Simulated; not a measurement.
# A BaO/NaCl heterostructure: alignment and tunnelling, part 2 of 5

Is the second crystal in BaO/NaCl a barrier for electrons, for holes, or both? The lead is BaO rock salt(001) and the layer set into it NaCl rock salt(001), on a common net of side 3.96 Å (+0.0 % and -1.6 % against typed lattice constants near PBE's). Layer spacings come from each crystal relaxed along the normal on that net, and the joins take the mean spacing. The first steps treat the bulk crystals alone. PBEsol has lattice constants of its own, so the true strain differs.

PBEsol DFT, plane waves, PAW files (the session's first sound run).

So far. Step 3 (The bulk crystal and its band edges, strain 0.0001 …): The searched edges give 1.72 eV, as on the mesh.

## (4) Relaxing along the normal, strain -0.0158, crystal NaCl rock salt(001)

System of this step: NaCl. The structure is tetragonal, space group I4/mmm (No. 139). Conventional cell: a = 3.960 Å, b = 3.960 Å, c = 5.753 Å, α = 90.00°, β = 90.00°, γ = 90.00°. Cl has 6 Na at 2.80 to 2.88 Å nearest. Na has 6 Cl at 2.80 to 2.88 Å nearest. Farther neighbours and most contacts between anions are not listed.

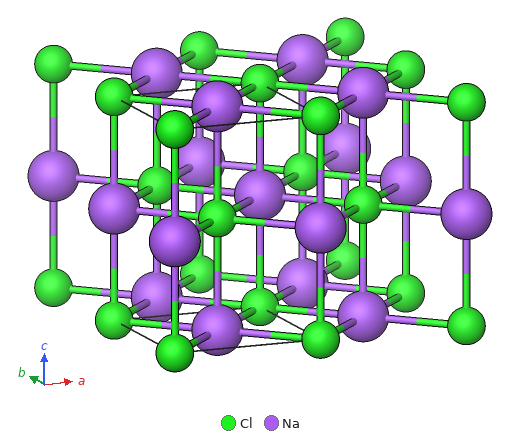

The cell of this step (chlorine green, sodium purple). 2×2×1 cells are drawn. Some periodic images of atoms are drawn too.

The crystal is held to the common net and relaxed along the normal.

Contents of input.yaml:

```yaml
crystal:
  lattice:
    - [3.96, 0.0, 0.0]
    - [0.0, 3.96, 0.0]
    - [0.0, 0.0, 5.7528000051]
  atoms:
    - { symbol: Cl, position: [0.0, 0.0, 0.0] }
    - { symbol: Na, position: [0.5, 0.5, 0.0] }
    - { symbol: Cl, position: [0.5, 0.5, 0.5] }
    - { symbol: Na, position: [0.0, 0.0, 0.5] }
kpoints:
  mp_grid: { grid: [6, 6, 4] }
scf:
  occupations: { method: fixed }
  max_iter: 120
hamiltonian:
  xc: pbesol
output: {}
relax:
  f_tol: 0.01
  max_steps: 40
  cell: { fix: [a, b, angles] }
```

Run with:

```sh
$ dft run input.yaml --threads 8 --pin off --max-ram 20480MiB --backend cpu --events-out ev --progress --plain --runs-dir out
```

Numbers of over 12 decimals in the logs are rounded to 6 here.

Log:

```text
[...]
Crystal: 4 atoms, lattice volume = 90.213 Å³
Basis set: ecut = 420 eV, 1795 PW (Γ), exchange–correlation on 54×54×80 points (8 copies of the dense FFT grid, shifted against one another)
Bands: 20, of which v1, the nominal top of the filled ones, is band 16 counted from 1 (15 counted from 0)
Symmetry: 32 space group operations
[...]
k-points: 30 of 144
[...]
SCF iter   1: F=—  HF=-5080.571023 eV  |F-HF|=—  |Δ(HF+E_count)|=         —  Δρ=3.05e-3  dr2=9.78e-3  ethr=1.77e-3  ⟨swp⟩=4.3  Hψ=2191  notcnv=0  defer=56
[...]
SCF iter   6: F=-5080.563761 eV  HF=-5080.563761 eV  |F-HF|=4.38e-8  |Δ(HF+E_count)|=   6.61e-7  Δρ=5.56e-6  dr2=3.25e-8  ethr=3.13e-10  ⟨swp⟩=3.0  Hψ=2281  notcnv=0
SCF 1 converged in 6 iterations: F = -5080.563761 eV  dr2 = 3.25e-8
[...]
relax step   1: F+E_penalty+E_count = -5080.56376130 eV  Δ(F+E_penalty+E_count) = +0.000e0 eV  max|allowed force component| = 1.311e-29 eV/Å  Δτ_max = 0.0000 Å  P = -0.586 GPa  Ω = 90.213 Å³  fix = [a, b, alpha, beta, gamma]  reactions: a -0.269, b -0.269 GPa  (6 SCF iters, dr2 threshold 1.00e-7 eV, accepted)
Crystal: 4 atoms, lattice volume = 88.988 Å³
Basis set: ecut = 420 eV, 1739 PW (Γ), exchange–correlation on 54×54×80 points (8 copies of the dense FFT grid, shifted against one another)
[...]
SCF iter   4: F=-5080.570984 eV  HF=-5080.570984 eV  |F-HF|=1.79e-7  |Δ(HF+E_count)|=   1.38e-6  Δρ=1.80e-5  dr2=1.96e-7  ethr=1.25e-9  ⟨swp⟩=3.1  Hψ=2612  notcnv=0
SCF 2 converged in 4 iterations: F = -5080.570984 eV  dr2 = 1.96e-7
relax step   2: F+E_penalty+E_count = -5080.57098418 eV  Δ(F+E_penalty+E_count) = -7.223e-3 eV  max|allowed force component| = 9.067e-29 eV/Å  Δτ_max = 0.0000 Å  P = -0.297 GPa  Ω = 88.988 Å³  energy of the carried Pulay correction = +1.585e-5 eV  fix = [a, b, alpha, beta, gamma]  reactions: a -0.123, b -0.123 GPa  (4 SCF iters, dr2 threshold 4.00e-7 eV, accepted)
Crystal: 4 atoms, lattice volume = 87.624 Å³
Basis set: ecut = 420 eV, 1715 PW (Γ), exchange–correlation on 54×54×80 points (8 copies of the dense FFT grid, shifted against one another)
[...]
SCF iter   4: F=-5080.573234 eV  HF=-5080.573233 eV  |F-HF|=2.45e-7  |Δ(HF+E_count)|=   1.03e-6  Δρ=2.08e-5  dr2=2.55e-7  ethr=1.25e-9  ⟨swp⟩=3.1  Hψ=2597  notcnv=0
SCF 3 converged in 4 iterations: F = -5080.573234 eV  dr2 = 2.55e-7
relax step   3: F+E_penalty+E_count = -5080.57323353 eV  Δ(F+E_penalty+E_count) = -2.249e-3 eV  max|allowed force component| = 1.477e-29 eV/Å  Δτ_max = 0.0000 Å  P = +0.083 GPa  Ω = 87.624 Å³  energy of the carried Pulay correction = +3.376e-5 eV  fix = [a, b, alpha, beta, gamma]  reactions: a +0.050, b +0.050 GPa  (4 SCF iters, dr2 threshold 4.00e-7 eV, accepted)
[...]
relax step   4: F+E_penalty+E_count = -5080.57333747 eV  Δ(F+E_penalty+E_count) = -1.039e-4 eV  max|allowed force component| = 3.602e-30 eV/Å  Δτ_max = 0.0000 Å  P = +0.007 GPa  Ω = 87.880 Å³  energy of the carried Pulay correction = +3.038e-5 eV  fix = [a, b, alpha, beta, gamma]  reactions: a +0.017, b +0.017 GPa  (4 SCF iters, dr2 threshold 5.54e-8 eV, accepted)
[...]
SCF iter   6: F=-5080.573300 eV  HF=-5080.573300 eV  |F-HF|=1.82e-12  |Δ(HF+E_count)|=  1.91e-11  Δρ=9.20e-8  dr2=7.56e-12  ethr=1.00e-12  ⟨swp⟩=4.0  Hψ=1806  notcnv=0
SCF 5 converged in 6 iterations: F = -5080.573300 eV  dr2 = 7.56e-12
relax step   5: F+E_penalty+E_count = -5080.57329988 eV  Δ(F+E_penalty+E_count) = +3.760e-5 eV  max|allowed force component| = 7.969e-30 eV/Å  Δτ_max = 0.0000 Å  P = +0.007 GPa  Ω = 87.880 Å³  fix = [a, b, alpha, beta, gamma]  reactions: a +0.017, b +0.017 GPa  stress off target by 1.20e-2 GPa on what of the cell is left free  SCF on the basis re-selected at this cell (its energy is not comparable with the rows above)  (6 SCF iters)
[...]
SCF converged after 6 iterations
Free energy (F): -5080.573300 eV
[...]
Internal energy: -5080.573300 eV  (E = F + TS)
E sigma→0 (E₀):  -5080.573300 eV
Fermi energy:    1.205621 eV
[...]
--- Stress (GPa, compression-positive) ---
        0.017224      -0.000000       0.000000
        0.000000       0.017224       0.000000
        0.000000       0.000000      -0.012013
  P = ⅓ Tr σ = 0.0075 GPa (0.075 kbar)
--- Relaxed structure (4 steps of the walk, 4 accepted, 1 SCFs on fresh bases) ---
[...]
cell:  # Å, volume = 87.8798 Å³
    - [3.96, 0, 0.0]
    - [0, 3.96, 0.0]
    - [0.0, 0.0, 5.604007]
  atoms:
    - { symbol: Cl, position: [0, 0, 0.0] }
    - { symbol: Na, position: [0.5, 0.5, 0.0] }
    - { symbol: Cl, position: [0.5, 0.5, 0.500000] }
    - { symbol: Na, position: [0, 0, 0.500000] }
```

It took 0.75 s on 8 threads of AMD EPYC 9R45, shared host; peak memory 0.54 GiB.

Step by step:

```csv
step,energy less that of the first step (eV),largest force component (eV/Å),pressure (GPa),volume (Å³)
1,0.0000,0.0000,-0.59,90.21
2,-0.0072,0.0000,-0.30,88.99
3,-0.0095,0.0000,0.08,87.62
4,-0.0096,0.0000,0.01,87.88
5*,-0.0095,0.0000,0.01,87.88
```

Relaxation steps marked * repeat the geometry before them on a plane-wave basis chosen anew for their cell, so energy and pressure can jump there.

Forces are held to the 32 operations that the run works with; a distortion that breaks them can't arise in this run.

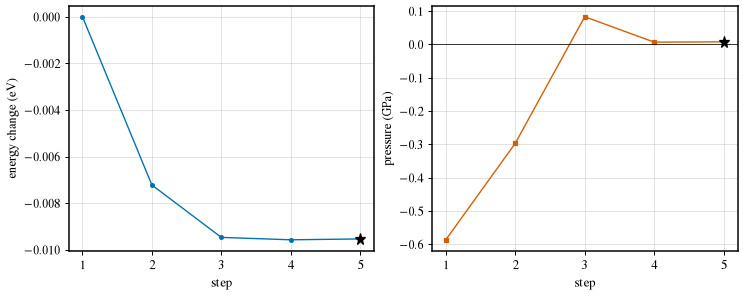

Energy and pressure along the relaxation. Stars mark steps on a basis chosen anew.

```csv
cell as run,before,after,change
a (Å),3.960,3.960,+0.0 %
b (Å),3.960,3.960,+0.0 %
c (Å),5.753,5.604,-2.6 %
volume (Å³/atom),22.55,21.97,-2.6 %
```

Final coordinates:

```xyz
4
Lattice="3.9600 0.0000 0.0000 0.0000 3.9600 0.0000 0.0000 0.0000 5.6040" Properties=species:S:1:pos:R:3 pbc="T T T"
Cl    0.0000    0.0000    0.0000
Na    1.9800    1.9800    0.0000
Cl    1.9800    1.9800    2.8020
Na    0.0000    0.0000    2.8020
```

Numbers from this step:

| Quantity | Value |
| --- | --- |
| free energy | -5080.5733 eV |
| Fermi energy | 1.206 eV |
| pressure | 0.007479 GPa |

## (5) Band edges, strain -0.0158, crystal NaCl rock salt(001)

The band edges of the next crystal.

Changes to input.yaml since step 4:

```diff
@@ -4,3 +4,3 @@
     - [0.0, 3.96, 0.0]
-    - [0.0, 0.0, 5.7528000051]
+    - [0.0, 0.0, 5.6040065626]
   atoms:
@@ -12,2 +12,3 @@
   mp_grid: { grid: [6, 6, 4] }
+  band_path: { path: [VBM, CBM], npoints: 24 }
 scf:
@@ -17,6 +18,7 @@
   xc: pbesol
-output: {}
-relax:
-  f_tol: 0.01
-  max_steps: 40
-  cell: { fix: [a, b, angles] }
+output:
+  eigenvalues: true
+checkpoint:
+  write: NaCl.run
+  compress: false
+  write_wavefunctions: false
```

Log:

```text
[...]
Crystal: 4 atoms, lattice volume = 87.880 Å³
Basis set: ecut = 420 eV, 1715 PW (Γ)
Bands: 20, of which v1, the nominal top of the filled ones, is band 16 counted from 1 (15 counted from 0)
Symmetry: 32 space group operations
[...]
k-points: 30 of 144
[...]
SCF iter   1: F=—  HF=-5080.580540 eV  |F-HF|=—  |Δ(HF+E_count)|=         —  Δρ=3.14e-3  dr2=9.99e-3  ethr=1.77e-3  ⟨swp⟩=4.4  Hψ=2199  notcnv=0  defer=55
[...]
SCF iter   6: F=-5080.573382 eV  HF=-5080.573382 eV  |F-HF|=3.92e-8  |Δ(HF+E_count)|=   6.25e-7  Δρ=6.33e-6  dr2=2.39e-8  ethr=3.13e-10  ⟨swp⟩=3.4  Hψ=2261  notcnv=0
SCF 1 converged in 6 iterations: F = -5080.573382 eV  dr2 = 2.39e-8
[...]
SCF converged after 6 iterations
Free energy (F): -5080.573382 eV
[...]
Internal energy: -5080.573382 eV  (E = F + TS)
E sigma→0 (E₀):  -5080.573382 eV
Fermi energy:    1.205875 eV
[...]
--- Band table (eV; the first three rows and the last of 30) ---
  k-point 0: bands = [... 12 lower, 0.5768, 1.2053, 1.2053, 1.2059, 6.2172, 8.6743, 9.0411, 12.1165]
  k-point 1: bands = [... 12 lower, 0.6591, 0.7889, 1.1021, 1.1021, 6.8979, 8.8231, 9.3113, 11.2825]
  k-point 2: bands = [... 12 lower, 0.8703, 0.8703, 0.8703, 0.8703, 8.2392, 8.2392, 10.1002, 10.1002]
  k-point 29: bands = [... 12 lower, -0.0543, -0.0543, 0.4106, 0.4106, 10.0005, 10.0005, 10.7493, 10.7493]
```

Wall time 0.49 s (8 threads); peak memory 0.51 GiB; 2.5 s of CPU time.

This step gave:

```yaml
free_energy: -5080.5734 eV
gap_on_the_k_mesh: 5.011 eV
gap_on_path: 5.011 eV, by band count; negative where bands overlap
```

Levels at VBM (eV): -1.76, -0.63, -0.63, 0.00, 0.00, 0.00, 5.01, 7.47, 7.84.

The searched edges give 5.01 eV, as on the mesh.

## (6) Transmission through the layer, stack BaO 7 / NaCl 1, barrier thickness 2.75 Å

This step: PBEsol DFT, plane waves, PAW files; ballistic transmission by layer matching, the first crystal as both leads.

System of this step: BaO (7) / NaCl (1). The cell holds 16 atoms: 7 O, 7 Ba, 1 Cl and 1 Na. Its edges and angles: a = 3.960 Å, b = 3.960 Å, c = 21.754 Å, α = 90.0°, β = 90.0°, γ = 90.0°. Regions: 0: BaO, 14 atoms (7 O and 7 Ba); 1: NaCl, 2 atoms (1 Cl and 1 Na). The structure's axis is c.

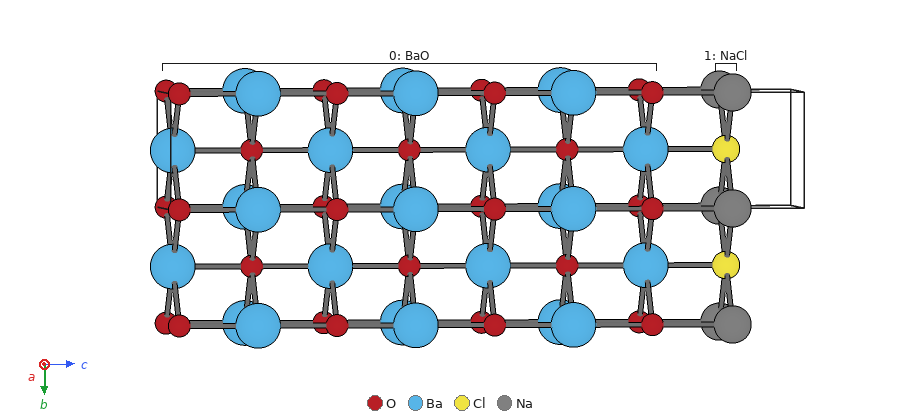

The cell of this step (oxygen red, barium blue, chlorine yellow, sodium grey). 1×2×1 cells are drawn. Some periodic images of atoms are drawn too.

The layer is set into the first crystal, whose middle serves as both leads. T(E) is solved over a window about the lead's gap, at the wavevectors (0, 0).

Contents of input.yaml:

```yaml
crystal:
  lattice:
    - [3.96, 0.0, 0.0]
    - [0.0, 3.96, 0.0]
    - [0.0, 0.0, 21.7541792272]
  atoms:
    - { symbol: O, position: [0.0, 0.0, 0.0] }
    - { symbol: Ba, position: [0.5, 0.5, 0.0] }
    - { symbol: O, position: [0.5, 0.5, 0.124456716] }
    - { symbol: Ba, position: [0.0, 0.0, 0.124456716] }
    - { symbol: O, position: [0.0, 0.0, 0.2489134321] }
    - { symbol: Ba, position: [0.5, 0.5, 0.2489134321] }
    - { symbol: O, position: [0.5, 0.5, 0.3733701481] }
    - { symbol: Ba, position: [0.0, 0.0, 0.3733701481] }
    - { symbol: O, position: [0.0, 0.0, 0.4978268641] }
    - { symbol: Ba, position: [0.5, 0.5, 0.4978268641] }
    - { symbol: O, position: [0.5, 0.5, 0.6222835802] }
    - { symbol: Ba, position: [0.0, 0.0, 0.6222835802] }
    - { symbol: O, position: [0.0, 0.0, 0.7467402962] }
    - { symbol: Ba, position: [0.5, 0.5, 0.7467402962] }
    - { symbol: Cl, position: [0.5, 0.5, 0.8733701481] }
    - { symbol: Na, position: [0.0, 0.0, 0.8733701481] }
kpoints:
  mp_grid: { grid: [6, 6, 1] }
scf:
  occupations: { method: fixed }
  max_iter: 120
hamiltonian:
  xc: pbesol
output:
  eigenvalues: true
  transmission:
    leads: [[6, 8]]
    kpoints: [[0.0, 0.0]]
    e_range: [-1.5, 3.7]
    de: 0.07
  write_potential: true
  write_density: true
  volumetric_format: npy
```

Log:

```text
[...]
Crystal: 16 atoms, lattice volume = 341.140 Å³
Basis set: ecut = 420 eV, 6697 PW (Γ)
Bands: 80, of which v1, the nominal top of the filled ones, is band 64 counted from 1 (63 counted from 0)
Symmetry: 16 space group operations
[...]
k-points: 10 of 36
[...]
SCF iter   1: F=—  HF=-47522.032280 eV  |F-HF|=—  |Δ(HF+E_count)|=         —  Δρ=1.39e-2  dr2=6.84e-1  ethr=1.77e-3  ⟨swp⟩=5.4  Hψ=3122  notcnv=0  defer=125
[...]
SCF iter   9: F=-47521.898507 eV  HF=-47521.898508 eV  |F-HF|=2.65e-8  |Δ(HF+E_count)|=   4.17e-8  Δρ=4.21e-6  dr2=5.48e-8  ethr=7.81e-11  ⟨swp⟩=16.4  Hψ=4951  notcnv=0
SCF 1 converged in 9 iterations: F = -47521.898507 eV  dr2 = 5.48e-8
[...]
transmission: 4 of 32 steps passed
transmission: 17 of 32 steps passed
transmission: 30 of 32 steps passed
transmission: 32 of 32 steps passed
SCF converged after 9 iterations
Free energy (F): -47521.898507 eV
[...]
Internal energy: -47521.898507 eV  (E = F + TS)
E sigma→0 (E₀):  -47521.898507 eV
Fermi energy:    7.872686 eV
[...]
--- Band table (eV; the first three rows and the last of 10) ---
  k-point 0: bands = [... 60 lower, 7.6563, 7.6654, 7.6654, 7.8727, 9.8198, 10.0452, 10.3371, 10.5948, ... 12 higher]
  k-point 1: bands = [... 60 lower, 7.3893, 7.4000, 7.4144, 7.8043, 10.4565, 10.6639, 10.9198, 11.1641, ... 12 higher]
  k-point 2: bands = [... 60 lower, 6.9210, 7.2541, 7.3966, 7.6348, 11.9107, 11.9229, 12.0329, 12.1295, ... 12 higher]
  k-point 9: bands = [... 60 lower, 7.8247, 7.8247, 7.8392, 7.8392, 9.9952, 9.9952, 10.6736, 10.6736, ... 12 higher]
--- Transmission ---
  basis      : 137 plane waves across, 32 finite elements along
  points     : 1, as listed
  energies   : 75 from -1.500000 to 3.680000 eV about the Fermi level, 0.070000 eV apart; the leads are filled to 0.973537 eV, and channels, transmission and decay are at 0.950000 eV
  crystal 0  : O1Ba1, at the sites [6, 8], period 2.7075 Å, over 18.95 Å; its Hamiltonian steps by up to 0.8 meV
    offset         : up to 0.0000 Å between an atom of the period and one for which it stands
    channels       : 0.000000e0 a spin
    conductance    : none, the energies end too early or step too widely for 300 K: set another output.transmission.e_range or a lower de, or, where they end at an eighth of basis.ecutwfc, a higher one
    slowest decay  : 0.2403 /Å at (0.0000, 0.0000)
  junction   : crystal 0 to crystal 0, 9.25 to 28.30 Å
    transmission   : 0.000000e0 a spin
[...]
```

Wall time 2.1 s (8 threads); peak memory 1.6 GiB.

A gap read on the k-mesh alone can miss the band edges.

Numbers from this step:

```
free energy                                      : -47521.8985 eV
Fermi energy                                     : 7.873 eV
gap on the k-mesh                                : 1.947 eV
step of the lead's Hamiltonian over a period     : 0.8 meV
slowest decay at the grid energy nearest mid-gap : 0.2403 Å⁻¹
```

One spin. Transmission, mean over the listed wavevectors against energy, zero at the highest filled level on the SCF mesh:

```csv
energy (eV),"transmission, mean over the listed wavevectors"
-1.500,0
-1.010,0.427
-0.800,0.472
-0.520,0.365
-0.030,0.0419
0.530,0
1.020,0
1.510,0
2.000,0.00556
2.490,0.0482
2.980,0.106
3.470,0.241
```

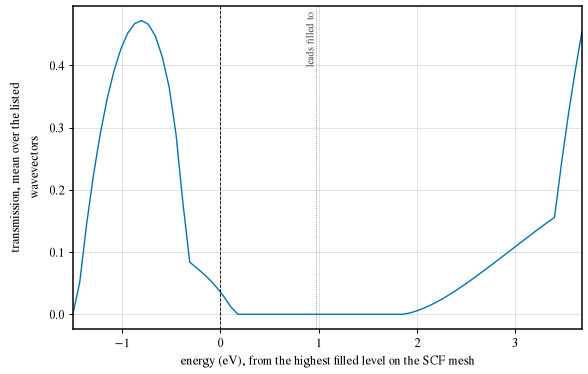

Transmission, mean over the listed wavevectors against energy.

Lower lead, k parallel (0, 0); values up to 1.5 1/Å, a degenerate pair printed once or twice; energies at which all values exceed this have no row. Table of Im kz of the slowest decaying states by energy, zero at the highest filled level on the SCF mesh:

```csv
energy (eV),decay 1 (Å⁻¹),decay 2 (Å⁻¹),decay 3 (Å⁻¹),decay 4 (Å⁻¹)
-1.500,0.0627,0.694,1.01,1.38
-1.010,0.558,0.937,1.32,-
-0.520,0.856,1.26,-,-
-0.030,0.143,0.390,0.481,0.766
0.530,0.182,0.215,0.529,0.618
1.020,0.243,0.260,0.517,0.533
1.510,0.255,0.307,0.340,0.521
2.000,0.252,0.338,0.498,0.809
2.490,0.232,0.358,0.464,0.813
2.980,0.180,0.370,0.419,0.723
3.470,0.361,0.375,0.629,0.872
```

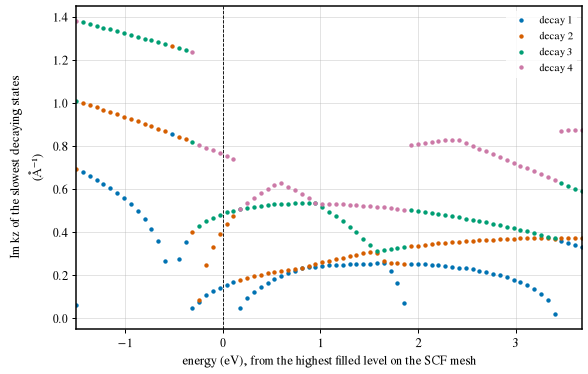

Im kz of the slowest decaying states against energy.

Lower lead, k parallel (0, 0). Re kz of states that move upwards against energy, zero at the highest filled level on the SCF mesh:

```csv
energy (eV),channel 1 (Å⁻¹),channel 2 (Å⁻¹),channel 3 (Å⁻¹),channel 4 (Å⁻¹),channel 5 (Å⁻¹),channel 6 (Å⁻¹)
-1.500,-,-,-,-,-,-
-1.010,-0.271,0.745,-,-,-,-
-0.520,-0.206,-0.206,-0.122,0.430,0.430,0.876
-0.030,1.02,-,-,-,-,-
0.530,-,-,-,-,-,-
1.020,-,-,-,-,-,-
1.510,-,-,-,-,-,-
2.000,-0.961,-,-,-,-,-
2.490,-0.714,-,-,-,-,-
2.980,-0.558,-,-,-,-,-
3.470,-0.428,0.0821,-,-,-,-
```

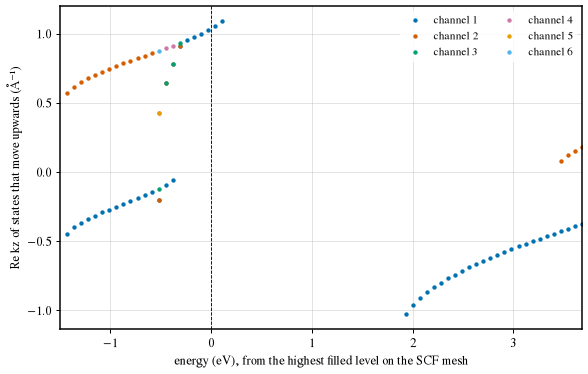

Re kz of states that move upwards against energy.

At the listed wavevectors the lead's channels close after +0.11 eV and open again at +1.93 eV (grid energies). Its valence band reaches above the zero since the cell's top filled level lies under the lead's edge, as confinement in a finite cell can make it. At +2.13 eV, 0.2 eV over the upper of these grid energies, the mean transmission is 0.014, and at -0.09 eV it is 0.052. In the worse lead the potential repeats within 0.8 meV, which the program lets pass.

(Part 2 of 5 ends here.)

[Logs are printed without paths, hosts, clocks, repeated set-up lines and the standing remarks that a program may print on its own settings, such as how far it seeks lower states.]

[Hosts, paths, dates, database ids (printed as entryN), source tags and the programs' standing remarks are cut or masked in the printed files.]
